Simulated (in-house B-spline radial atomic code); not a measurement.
The americium ion Am³⁴⁺; electrons: [Kr] 4d10 4f14 5s1 (high spin). Computed with an in-house B-spline radial code: scalar-relativistic (spin-free one-electron X2C) B3LYP, spin-polarised, spherical fractional occupations, Fermi nucleus, basis-set limit. Radial functions and radii carry no picture-change correction.

Wanted: the number of electrons inside radius r (solid) and the radial density 4πr²ρ (dashed).

The count levels off at 61 electrons. Half of them lie within 0.203 bohr, 90 % within 0.436 bohr and 99 % within 0.664 bohr. The radial density has minima at 0.016, 0.071 and 0.20 bohr, where the count stands at 2.0, 10.9 and 30.5; these part the shells that the density resolves.

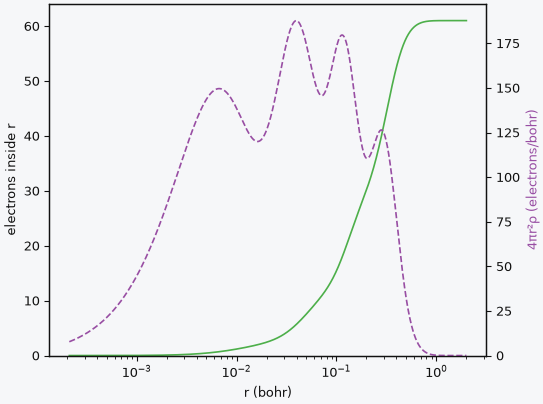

Cost: the calculation behind this took 0.48 s (wall time) on one thread (processor not recorded).
